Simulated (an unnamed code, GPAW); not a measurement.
# A 5-layer slab of Mo(100): work function by functional and basis

How far do functional and basis move the work function of a 5-layer slab of Mo(100)?

Calculated with GPAW 26.7.0 and the unnamed code; unnamed-code plane waves; slab in vacuum with a dipole correction, relaxation; PAW set soft_1, in the first sound run; inputs show where later runs differ.

## 1. The starting structure

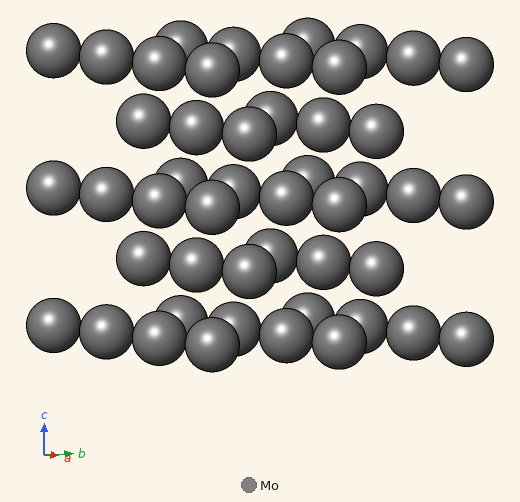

Start, viewed from the side, with the c axis up; molybdenum grey. 3×2×1 cells are drawn. Some periodic images of atoms are drawn too.

The cell holds 5 atoms: 5 Mo. Its edges and angles: a = 3.150 Å, b = 3.150 Å, c = 22.300 Å, α = 90.0°, β = 90.0°, γ = 90.0°. Vacuum lies along c.

## 2. Relaxing the atoms

The atoms are relaxed first, since the surface dipole, and with it the work function, follows the positions of the outer layers. The lowest 2 atoms are held at bulk positions and keep their forces.

input.yaml

```yaml
crystal:
  lattice:
    - [3.15, 0.0, 0.0]
    - [0.0, 3.15, 0.0]
    - [0.0, 0.0, 22.3]
  atoms:
    - { symbol: Mo, position: [0.0, 0.0, 0.3587443946] }
    - { symbol: Mo, position: [0.5, 0.5, 0.4293721973] }
    - { symbol: Mo, position: [0.0, 0.0, 0.5] }
    - { symbol: Mo, position: [0.5, 0.5, 0.5706278027] }
    - { symbol: Mo, position: [0.0, 0.0, 0.6412556054] }
kpoints:
  mp_grid: { grid: [10, 10, 1] }
hamiltonian:
  xc: pbe
  pseudopotentials: { kind: paw, paw: { folder: soft_1 } }
scf:
  occupations: { method: fermi_dirac, width: 0.1 }
efield:
  axis: 3
  dipole_correction: true
  ramp_width: 0.05
relax:
  f_tol: 0.02
  max_steps: 60
  constraints: [{ sites: [0, 1] }]
output:
  write_potential: true
  write_density: true
  volumetric_format: npy
```

On the command line:

```sh
$ dft run input.yaml --threads 4 --pin off --max-ram 8192MiB --backend cpu --events-out ev --progress --plain --runs-dir out
```

Numbers of over 12 decimals in the logs are rounded to 6 here.

The program printed:

```text
Engine: dft, x86_64-unknown-linux-gnu
Pseudopotentials: kind: paw
Pseudopotential: Mo, paw, valence charge 14, recommended cutoff 420 eV (normal), soft_1/Mo.paw
Functional definition: PBE
  parameter kappa = 0.804
  parameter beta = 0.066725
  exchange = pbe_x(kappa = kappa, mu = beta*pi^2/3)
  correlation = pbe_c(beta = beta)
Crystal: 5 atoms, lattice volume = 221.272 Å³
Basis set: ecut = 420 eV, 4363 PW (Γ), exchange–correlation on 48×48×300 points (8 copies of the dense FFT grid, shifted against one another)
Bands: 42, of which v1, the nominal top of the filled ones, is band 35 counted from 1 (34 counted from 0)
Symmetry: 8 space group operations
k-points: 21 of 100
Non-local potential: Mo, projectors of the file, l = 0: 3, l = 1: 2, l = 2: 2, l = 3: 1
PAW form: soft (Blöchl's): semilocal exchange-correlation on the pseudo side does not see the compensation charge
PAW one-centre angular grid: Mo, 590 points (default); XC on 64 Gauss nodes
Initial density: superposition of atomic densities (neutral atoms: chi_scale 0, normalization atom)
Initial wavefunctions: pseudopotential atomic-orbital guess
Functional: x = pbe(κ = 0.804, μ = 0.219515), c = pbe(β = 0.066725)
SCF iter   1: F=—  HF=-24781.022475 eV  |F-HF|=—  |Δ(HF+E_count)|=         —  Δρ=6.70e-2  dr2=4.21e1  ethr=3.10e-3  p=0.000 e·Å  D=1.57e-13 V/Å  ΔV_dip=-0.00 eV  dr2_dipole=4.62e-7  V_vac-E_F(+/−)=5.84/5.84 eV  ⟨swp⟩=8.7  Hψ=4376  notcnv=0
efield: sawtooth ramp at fractional position 0.9750 (placed from the atoms, in the widest stretch of the axis that holds none; the zero of the levels goes with the place), width 0.0500; the density the first Hamiltonian is built on has a dipole p = 0.000 e·Å; the dipole correction subtracts the counter field D = 1.57e-13 V/Å, which shifts the + side's vacuum level by -0.00 eV against the − side's; the planar-averaged density in the ramp window peaks in size at 1.6e-6 e/Å³
preconditioner: auto → LDOS  [metal: Δε(μ)=0.031 eV  Ē_g=4.194 eV  σ=0.100 eV  W_gap=0.08  n_scr=42 (ndim 8)  ℏωp=13.7 eV  f_vac=0.545  D(μ)=7.52/eV (n_scr^D=60)  β→1.0]
SCF iter   2: F=—  HF=-24776.961602 eV  |F-HF|=—  |Δ(HF+E_count)|=    4.06e0  Δρ=3.90e-2  dr2=5.63e0  ethr=3.10e-3  p=0.000 e·Å  D=1.29e-5 V/Å  ΔV_dip=-0.00 eV  dr2_dipole=1.68e-6  V_vac-E_F(+/−)=3.62/3.62 eV  ⟨swp⟩=3.9  Hψ=2405  notcnv=0
SCF iter   3: F=—  HF=-24776.170346 eV  |F-HF|=—  |Δ(HF+E_count)|=   7.91e-1  Δρ=1.04e-2  dr2=8.09e-1  ethr=3.10e-3  p=-0.000 e·Å  D=-5.90e-7 V/Å  ΔV_dip=0.00 eV  dr2_dipole=4.45e-8  V_vac-E_F(+/−)=4.39/4.39 eV  ⟨swp⟩=3.5  Hψ=2081  notcnv=0
SCF iter   4: F=—  HF=-24776.036408 eV  |F-HF|=—  |Δ(HF+E_count)|=   1.34e-1  Δρ=2.95e-3  dr2=3.36e-2  ethr=1.16e-3  p=0.000 e·Å  D=2.87e-6 V/Å  ΔV_dip=-0.00 eV  dr2_dipole=3.82e-8  V_vac-E_F(+/−)=4.12/4.12 eV  ⟨swp⟩=2.8  Hψ=1449  notcnv=0
SCF iter   5: F=—  HF=-24776.033960 eV  |F-HF|=—  |Δ(HF+E_count)|=   2.45e-3  Δρ=1.15e-3  dr2=4.98e-3  ethr=4.80e-5  p=0.000 e·Å  D=1.34e-6 V/Å  ΔV_dip=-0.00 eV  dr2_dipole=3.53e-9  V_vac-E_F(+/−)=4.05/4.05 eV  ⟨swp⟩=3.0  Hψ=1968  notcnv=0
SCF iter   6: F=—  HF=-24776.035064 eV  |F-HF|=—  |Δ(HF+E_count)|=   1.10e-3  Δρ=5.88e-4  dr2=1.81e-3  ethr=7.11e-6  p=0.000 e·Å  D=6.63e-7 V/Å  ΔV_dip=-0.00 eV  dr2_dipole=2.21e-9  V_vac-E_F(+/−)=4.02/4.02 eV  ⟨swp⟩=2.0  Hψ=1190  notcnv=0
SCF iter   7: F=—  HF=-24776.035217 eV  |F-HF|=—  |Δ(HF+E_count)|=   1.53e-4  Δρ=1.55e-4  dr2=1.02e-4  ethr=2.59e-6  p=0.000 e·Å  D=2.59e-7 V/Å  ΔV_dip=-0.00 eV  dr2_dipole=5.96e-11  V_vac-E_F(+/−)=4.00/4.00 eV  ⟨swp⟩=2.0  Hψ=1075  notcnv=0
SCF iter   8: F=—  HF=-24776.035283 eV  |F-HF|=—  |Δ(HF+E_count)|=   6.62e-5  Δρ=6.96e-5  dr2=2.12e-5  ethr=1.45e-7  p=0.000 e·Å  D=2.40e-7 V/Å  ΔV_dip=-0.00 eV  dr2_dipole=9.19e-14  V_vac-E_F(+/−)=3.98/3.98 eV  ⟨swp⟩=2.9  Hψ=1740  notcnv=0
SCF iter   9: F=-24776.035289 eV  HF=-24776.035289 eV  |F-HF|=2.69e-7  |Δ(HF+E_count)|=   5.59e-6  Δρ=2.17e-5  dr2=2.00e-6  ethr=1.43e-8  p=0.000 e·Å  D=1.74e-7 V/Å  ΔV_dip=-0.00 eV  dr2_dipole=1.32e-12  V_vac-E_F(+/−)=3.98/3.98 eV  ⟨swp⟩=12.7  Hψ=8148  notcnv=0
SCF 1 converged in 9 iterations: F = -24776.035289 eV  dr2 = 2.00e-6
  Residual-converged pass: ⟨swp⟩=1.0  Hψ=966  notcnv=0  max |occ|·‖R‖ = 7.1e-9 eV (tolerance 1.0e-8 eV)  dr2=2.00e-6  dr2_onsite=3.49e-8  max |Δocc| = 1.1e-10
  greatest PAW one-centre occupation: 0.999 electrons in one spin orbital (limit 2), on the Mo atom at site 1 (counted from 0), in its partial waves of l = 0
relax step   1: F+E_penalty+E_count = -24776.03528914 eV  Δ(F+E_penalty+E_count) = +0.000e0 eV  max|allowed force component| = 1.258e0 eV/Å  Δτ_max = 0.0000 Å  (9 SCF iters, dr2 threshold 1.00e-5 eV, accepted)
Initial density: handed on by an earlier stage of this run
Initial wavefunctions: those handed on with the density
iter 1 solved again at ethr=2.47e-3 eV; its pass at ethr=3.10e-3 eV (dr2=1.73e0 eV) is discarded
SCF iter   1: F=—  HF=-24776.151769 eV  |F-HF|=—  |Δ(HF+E_count)|=         —  Δρ=1.22e-2  dr2=2.00e0  ethr=2.47e-3  p=0.000 e·Å  D=1.01e-7 V/Å  ΔV_dip=-0.00 eV  dr2_dipole=6.49e-1  V_vac-E_F(+/−)=4.01/4.01 eV  ⟨swp⟩=1.1  Hψ=3316  notcnv=0
efield: sawtooth ramp at fractional position 0.9750 (handed on by an earlier solve), width 0.0500; the density the first Hamiltonian is built on has a dipole p = 0.000 e·Å; the dipole correction subtracts the counter field D = 1.01e-7 V/Å, which shifts the + side's vacuum level by -0.00 eV against the − side's; the planar-averaged density in the ramp window peaks in size at 1.2e-6 e/Å³
preconditioner: auto → LDOS  [metal: Δε(μ)=0.008 eV  Ē_g=3.639 eV  σ=0.100 eV  W_gap=0.02  n_scr=42 (ndim 8)  ℏωp=13.7 eV  f_vac=0.559  D(μ)=6.70/eV (n_scr^D=52)  β→1.0]
SCF iter   2: F=—  HF=-24776.112272 eV  |F-HF|=—  |Δ(HF+E_count)|=   3.95e-2  Δρ=5.94e-3  dr2=1.97e-1  ethr=2.47e-3  p=0.000 e·Å  D=2.15e-4 V/Å  ΔV_dip=-0.00 eV  dr2_dipole=1.20e-2  V_vac-E_F(+/−)=3.96/3.96 eV  ⟨swp⟩=2.3  Hψ=1335  notcnv=0
SCF iter   3: F=—  HF=-24776.109735 eV  |F-HF|=—  |Δ(HF+E_count)|=   2.54e-3  Δρ=4.98e-3  dr2=1.46e-1  ethr=2.81e-4  p=0.000 e·Å  D=6.05e-5 V/Å  ΔV_dip=-0.00 eV  dr2_dipole=7.04e-4  V_vac-E_F(+/−)=3.97/3.97 eV  ⟨swp⟩=2.5  Hψ=1685  notcnv=0
SCF iter   4: F=—  HF=-24776.095845 eV  |F-HF|=—  |Δ(HF+E_count)|=   1.39e-2  Δρ=4.91e-4  dr2=2.03e-3  ethr=2.08e-4  p=0.000 e·Å  D=3.80e-4 V/Å  ΔV_dip=-0.01 eV  dr2_dipole=1.74e-4  V_vac-E_F(+/−)=3.96/3.96 eV  ⟨swp⟩=2.0  Hψ=1238  notcnv=0
[...]
preconditioner: auto → LDOS  [metal: Δε(μ)=0.010 eV  Ē_g=3.607 eV  σ=0.100 eV  W_gap=0.03  n_scr=42 (ndim 8)  ℏωp=13.7 eV  f_vac=0.559  D(μ)=7.36/eV (n_scr^D=60)  β→1.0]
SCF iter   2: F=—  HF=-24776.173007 eV  |F-HF|=—  |Δ(HF+E_count)|=   2.19e-2  Δρ=3.14e-3  dr2=9.24e-2  ethr=2.27e-3  p=0.006 e·Å  D=5.25e-3 V/Å  ΔV_dip=-0.12 eV  dr2_dipole=2.49e-2  V_vac-E_F(+/−)=3.88/3.99 eV  ⟨swp⟩=2.0  Hψ=931  notcnv=0
SCF iter   3: F=—  HF=-24776.168544 eV  |F-HF|=—  |Δ(HF+E_count)|=   4.46e-3  Δρ=2.71e-3  dr2=3.54e-2  ethr=1.32e-4  p=0.006 e·Å  D=4.81e-3 V/Å  ΔV_dip=-0.11 eV  dr2_dipole=1.55e-4  V_vac-E_F(+/−)=3.89/3.99 eV  ⟨swp⟩=3.2  Hψ=1783  notcnv=0
SCF iter   4: F=—  HF=-24776.164223 eV  |F-HF|=—  |Δ(HF+E_count)|=   4.32e-3  Δρ=3.88e-4  dr2=7.62e-4  ethr=5.06e-5  p=0.006 e·Å  D=4.98e-3 V/Å  ΔV_dip=-0.11 eV  dr2_dipole=1.54e-5  V_vac-E_F(+/−)=3.88/4.00 eV  ⟨swp⟩=2.0  Hψ=1212  notcnv=0
SCF iter   5: F=-24776.164180 eV  HF=-24776.164191 eV  |F-HF|=1.09e-5  |Δ(HF+E_count)|=   3.17e-5  Δρ=9.24e-5  dr2=3.21e-5  ethr=1.13e-7  p=0.006 e·Å  D=4.71e-3 V/Å  ΔV_dip=-0.10 eV  dr2_dipole=4.69e-10  V_vac-E_F(+/−)=3.89/3.99 eV  ⟨swp⟩=12.3  Hψ=9451  notcnv=0
SCF 3 converged in 5 iterations: F = -24776.164180 eV  dr2 = 3.21e-5
relax step   3: F+E_penalty+E_count = -24776.16418033 eV  Δ(F+E_penalty+E_count) = -6.851e-2 eV  max|allowed force component| = 1.299e-1 eV/Å  Δτ_max = 0.0752 Å  (5 SCF iters, dr2 threshold 7.94e-5 eV, accepted)
[...]
relax step   4: F+E_penalty+E_count = -24776.16530046 eV  Δ(F+E_penalty+E_count) = -1.120e-3 eV  max|allowed force component| = 7.456e-2 eV/Å  Δτ_max = 0.0445 Å  (7 SCF iters, dr2 threshold 1.05e-6 eV, accepted)
SCF iter   1: F=—  HF=-24776.167636 eV  |F-HF|=—  |Δ(HF+E_count)|=         —  Δρ=1.94e-3  dr2=5.46e-2  ethr=8.03e-4  p=0.005 e·Å  D=4.14e-3 V/Å  ΔV_dip=-0.09 eV  dr2_dipole=1.64e-2  V_vac-E_F(+/−)=3.89/3.99 eV  ⟨swp⟩=2.0  Hψ=1328  notcnv=0
efield: sawtooth ramp at fractional position 0.9750 (handed on by an earlier solve), width 0.0500; the density the first Hamiltonian is built on has a dipole p = 0.005 e·Å; the dipole correction subtracts the counter field D = 4.14e-3 V/Å, which shifts the + side's vacuum level by -0.09 eV against the − side's; the planar-averaged density in the ramp window peaks in size at 7.2e-7 e/Å³
preconditioner: auto → LDOS  [metal: Δε(μ)=0.021 eV  Ē_g=3.591 eV  σ=0.100 eV  W_gap=0.05  n_scr=42 (ndim 8)  ℏωp=13.7 eV  f_vac=0.558  D(μ)=7.33/eV (n_scr^D=60)  β→1.0]
SCF iter   2: F=—  HF=-24776.166653 eV  |F-HF|=—  |Δ(HF+E_count)|=   9.83e-4  Δρ=8.26e-4  dr2=5.72e-3  ethr=7.80e-5  p=0.006 e·Å  D=4.66e-3 V/Å  ΔV_dip=-0.10 eV  dr2_dipole=7.89e-4  V_vac-E_F(+/−)=3.89/3.99 eV  ⟨swp⟩=1.0  Hψ=1051  notcnv=0
SCF iter   3: F=—  HF=-24776.166594 eV  |F-HF|=—  |Δ(HF+E_count)|=   5.87e-5  Δρ=8.19e-4  dr2=3.87e-3  ethr=8.16e-6  p=0.005 e·Å  D=4.49e-3 V/Å  ΔV_dip=-0.10 eV  dr2_dipole=6.45e-5  V_vac-E_F(+/−)=3.89/3.99 eV  ⟨swp⟩=2.7  Hψ=1462  notcnv=0
SCF iter   4: F=—  HF=-24776.166273 eV  |F-HF|=—  |Δ(HF+E_count)|=   3.21e-4  Δρ=1.21e-4  dr2=6.91e-5  ethr=5.53e-6  p=0.005 e·Å  D=4.48e-3 V/Å  ΔV_dip=-0.10 eV  dr2_dipole=3.97e-9  V_vac-E_F(+/−)=3.89/3.99 eV  ⟨swp⟩=2.0  Hψ=1146  notcnv=0
SCF iter   5: F=—  HF=-24776.166363 eV  |F-HF|=—  |Δ(HF+E_count)|=   8.96e-5  Δρ=3.17e-5  dr2=5.01e-6  ethr=9.87e-8  p=0.005 e·Å  D=4.41e-3 V/Å  ΔV_dip=-0.10 eV  dr2_dipole=3.11e-9  V_vac-E_F(+/−)=3.89/3.99 eV  ⟨swp⟩=2.6  Hψ=1363  notcnv=0
SCF iter   6: F=—  HF=-24776.166363 eV  |F-HF|=—  |Δ(HF+E_count)|=   4.69e-7  Δρ=9.31e-6  dr2=4.26e-7  ethr=7.15e-9  p=0.005 e·Å  D=4.33e-3 V/Å  ΔV_dip=-0.10 eV  dr2_dipole=2.58e-8  V_vac-E_F(+/−)=3.89/3.99 eV  ⟨swp⟩=2.3  Hψ=1369  notcnv=0
SCF iter   7: F=—  HF=-24776.166363 eV  |F-HF|=—  |Δ(HF+E_count)|=   1.97e-7  Δρ=4.64e-6  dr2=1.55e-7  ethr=1.43e-10  p=0.005 e·Å  D=4.27e-3 V/Å  ΔV_dip=-0.10 eV  dr2_dipole=2.08e-8  V_vac-E_F(+/−)=3.89/3.99 eV  ⟨swp⟩=11.2  Hψ=7206  notcnv=0
SCF iter   8: F=-24776.166363 eV  HF=-24776.166363 eV  |F-HF|=9.60e-10  |Δ(HF+E_count)|=   2.07e-8  Δρ=1.41e-6  dr2=1.16e-8  ethr=1.43e-10  p=0.005 e·Å  D=4.23e-3 V/Å  ΔV_dip=-0.09 eV  dr2_dipole=2.79e-10  V_vac-E_F(+/−)=3.90/3.99 eV  ⟨swp⟩=10.4  Hψ=6432  notcnv=0
SCF 5 converged in 8 iterations: F = -24776.166363 eV  dr2 = 1.16e-8
relax step   5: F+E_penalty+E_count = -24776.16636347 eV  Δ(F+E_penalty+E_count) = -1.063e-3 eV  max|allowed force component| = 3.389e-3 eV/Å  Δτ_max = 0.0189 Å  (8 SCF iters, accepted)
NSCF: frozen V_eff on 21 k-points
the band table was solved once a step of the walk had ended and its energy, with any forces and stress, was formed, with the checks that follow a solve (4143 applications of the Hamiltonian). They found nothing against the state; the energy, forces and stress were not computed again (output.eigenvalues in the input reference)
WARN: The output density's exchange-correlation potential varies sharply where the density is thin. Do not read a vacuum level from v_tot or v_xc, or from such a field of the output density. On a cell that repeats whose density bears no net charge and no dipole along the vacuum's axis use v_es (v_loc + v_h of the components); under efield.dipole_correction with no amplitude use v_es + v_field, which holds any externa [...]
SCF converged after 8 iterations
Free energy (F): -24776.166363 eV
Harris-Foulkes:  -24776.166363 eV  (|F-HF|=9.60e-10)
Internal energy: -24775.940345 eV  (E = F + TS)
E sigma→0 (E₀):  -24776.053354 eV
Entropy (-TS):   -0.226019 eV (-45.204 meV/atom)
Fermi energy:    4.955209 eV
Dipole field:    D = 0.004205 V/Å  (p = 0.005142 e·Å, saw-weighted, corrected)
Work function:   Φ+ = 3.8958 eV   Φ− = 3.9896 eV
Levels:          The Fermi level and band energies are counted from a zero that moves with the ramp; work functions are not
--- Per-component energies (eV) ---
  E_band       = -1385.031245
  E_kinetic    = 2104.236322
  E_local      = -75077.611548  (includes V_loc(G=0)·N_el)
  E_nonlocal   = 746.314694
  E_hartree    = 36366.831487
  E_xc         = -875.601669
  E_vxc        = -1090.983641  (∫ρ·V_xc dr)
  E_paw        = -16060.400872  (= ΣΔE_a)
  E_vpaw       = -800.680616  (= ΣTr[D̂ρ^β])
  E_aug_tail   = 0.000245  (compensation charges beyond the density's cutoff)
  E_efield     = 0.000011  (sawtooth field / dipole correction)
  E_vefield    = 0.008061  (∫n·V_field dr)
  E_ewald      = 28020.290986
  E_smearing   = -0.226019  (= −TS)
  E_closure    = 0.000000  (closes the sum)
  Σ components = -24776.166363   (vs F -24776.166363, Δ=0.00e0)
--- Forces (eV/Å), atoms counted from 1 ---
  atom   1  Mo     0.00000000     0.00000000     1.03610748
  atom   2  Mo     0.00000000     0.00000000    -1.03139847
  atom   3  Mo     0.00000000     0.00000000    -0.00117117
  atom   4  Mo     0.00000000     0.00000000    -0.00016563
  atom   5  Mo     0.00000000     0.00000000    -0.00338899
  max |Σ_I F_I| component: 1.68e-5 eV/Å
--- Band table (eV; the first three rows and the last of 21) ---
  k-point 0: bands = [... 31 lower, 4.1614, 4.1614, 4.6632, 4.8010, 4.8760, 4.8881, 4.8881, 4.9251, ... 3 higher]
  k-point 1: bands = [... 31 lower, 4.1644, 4.2930, 4.4130, 4.4411, 4.9157, 5.0581, 5.3434, 5.5497, ... 3 higher]
  k-point 2: bands = [... 31 lower, 3.8700, 4.1372, 4.1641, 4.2832, 5.3219, 5.4761, 5.5862, 5.6373, ... 3 higher]
  k-point 20: bands = [... 31 lower, 4.3139, 4.3139, 6.3849, 6.4832, 6.7715, 6.7715, 6.9313, 7.0872, ... 3 higher]
--- Relaxed structure (5 steps of the walk, 5 accepted, 0 SCFs on fresh bases) ---
  F+E_penalty+E_count = -24776.16636347 eV   max|allowed force component| = 3.389e-3 eV/Å
  atoms:
    - { symbol: Mo, position: [0.0, 0.0, 0.3587443946] }
    - { symbol: Mo, position: [0.5, 0.5, 0.4293721973] }
    - { symbol: Mo, position: [0, 0.0, 0.498709] }
    - { symbol: Mo, position: [0.5, 0.5, 0.572443] }
    - { symbol: Mo, position: [0, 0.0, 0.634608] }
```

Wall time 18 s (4 threads of Intel Xeon 6975P-C (Granite Rapids), shared host); peak memory 0.74 GiB.

The steps of the relaxation:

```tsv
step	energy less that of the first step (eV)	largest force component (eV/Å)
1	0.0000	1.2578
2	-0.0604	1.1271
3	-0.1289	0.1299
4	-0.1300	0.0746
5	-0.1311	0.0034
```

The run keeps the 8 symmetry operations that it works with, so distortions that break them were not tested.

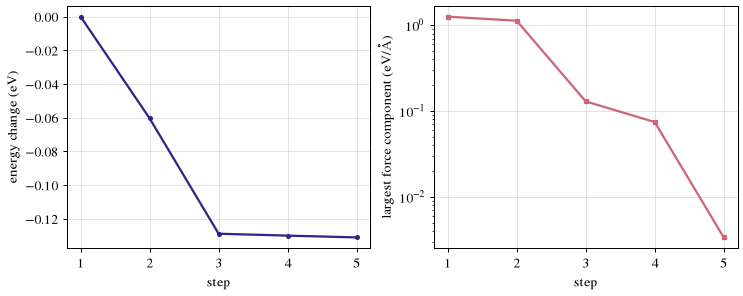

Energy and largest force along the relaxation.

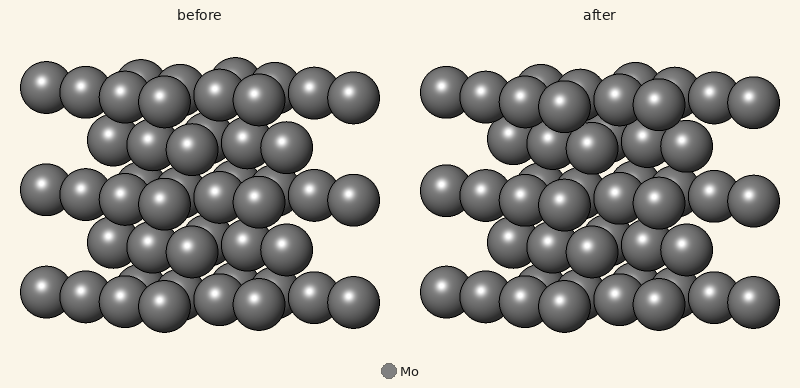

The structure before and after the relaxation, drawn at the same scale.

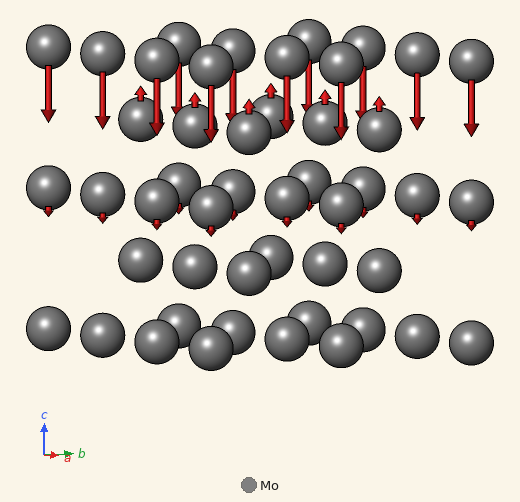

Displacements in the relaxation, exaggerated; the longest in the cell stands for 0.15 Å. 3×2×1 cells are drawn. Some periodic images of atoms are drawn too.

The atoms that moved most (Å):

```tsv
atom	dx	dy	dz	length
Mo5	0.000	0.000	-0.148	0.148
Mo4	0.000	0.000	0.040	0.040
Mo3	0.000	0.000	-0.029	0.029
```

Final coordinates:

```xyz
5
Lattice="3.1500 0.0000 0.0000 0.0000 3.1500 0.0000 0.0000 0.0000 22.3000" Properties=species:S:1:pos:R:3
Mo    0.0000    0.0000    8.0000
Mo    1.5750    1.5750    9.5750
Mo    0.0000    0.0000   11.1212
Mo    1.5750    1.5750   12.7655
Mo    0.0000    0.0000   14.1518
```

This step gave:

```yaml
free_energy: -24776.1664 eV
smearing_term_ts: 0.2260 eV
symmetry_operations: 8
upper_work_function: 3.896 eV
lower_work_function: 3.990 eV
dipole_along_the_normal: 0.005142 e·Å
dipole_field: 0.004205 V/Å
vacuum_level_above: 8.851 eV
vacuum_level_below: 8.945 eV
```

The electrostatic potential energy of an electron (with the applied field's), less the Fermi level, planar mean oscillates, so the rows of the table below give means over windows of 1.64 Å about each position, cut where the curve ends. Its maxima inside the range that stand out by 2 % of the span (Å: eV): 8.8: -8.58, 10.4: -9.68, 11.9: -7.95, 13.5: -12.3. Its minima: 8.0: -15.3, 9.5: -15.7, 11.2: -15.8, 12.8: -16.0, 14.1: -15.7.

Electrostatic potential energy of an electron (with the applied field's), less the Fermi level, planar mean against z; means over each step:

```tsv
z (Å)	electrostatic potential energy of an electron (with the applied field's), less the Fermi level, planar mean (eV)
0.82	3.98
2.46	3.99
4.10	3.98
5.74	3.54
7.38	-6.71
9.02	-12.4
10.66	-12.9
12.30	-12.1
13.94	-13.1
15.58	1.14
17.22	3.82
18.86	3.89
20.50	3.90
22.14	3.90
```

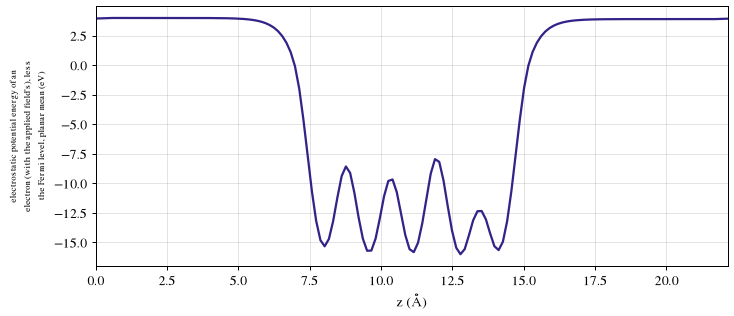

Electrostatic potential energy of an electron (with the applied field's), less the Fermi level, planar mean against z.

[end of part 1 of 3]

[Logs are printed without paths, hosts, clocks, repeated set-up lines and the standing remarks that a program may print on its own settings, such as how far it seeks lower states.]

[Hosts, paths, dates, database ids (printed as entryN), source tags and the programs' standing remarks are cut or masked in the printed files.]
